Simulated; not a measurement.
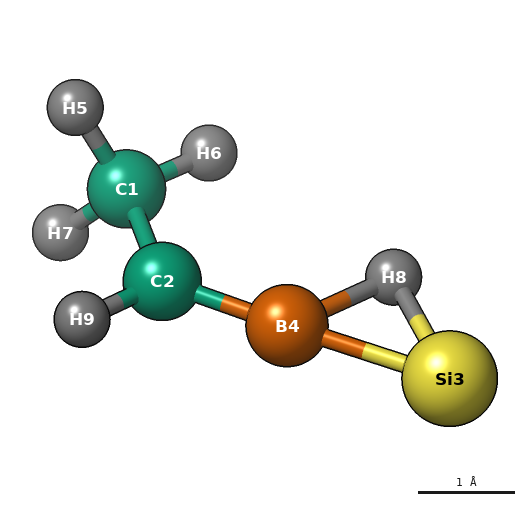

The atoms are numbered. The geometry was computed by an optimisation with PBE0-D4/def2-TZVP. No frequency run is at hand to confirm it as a minimum.

**What is the geometry at C1?**

C1 has 4 neighbours (C2 at 1.48, H5 at 1.10, H6 at 1.09, H7 at 1.10 Å); the arrangement is tetrahedral.

**Describe the coordination of atom 4.**

B4 has 3 neighbours (C2 at 1.43, Si3 at 1.84, H8 at 1.43 Å); the arrangement is T-shaped.

**Describe the coordination of atom 2.**

C2 has 3 neighbours (C1 at 1.48, B4 at 1.43, H9 at 1.09 Å); the arrangement is trigonal planar.

**What is the dihedral angle C2–B4–H8–Si3?**

180° in size, that is anti.

Timing: the PBE0-D4/def2-TZVP run behind this (9 atoms in its input) needed 23 s of wall time on 2 threads of Arm Neoverse V2. The host was shared with other jobs. The program was a development build.
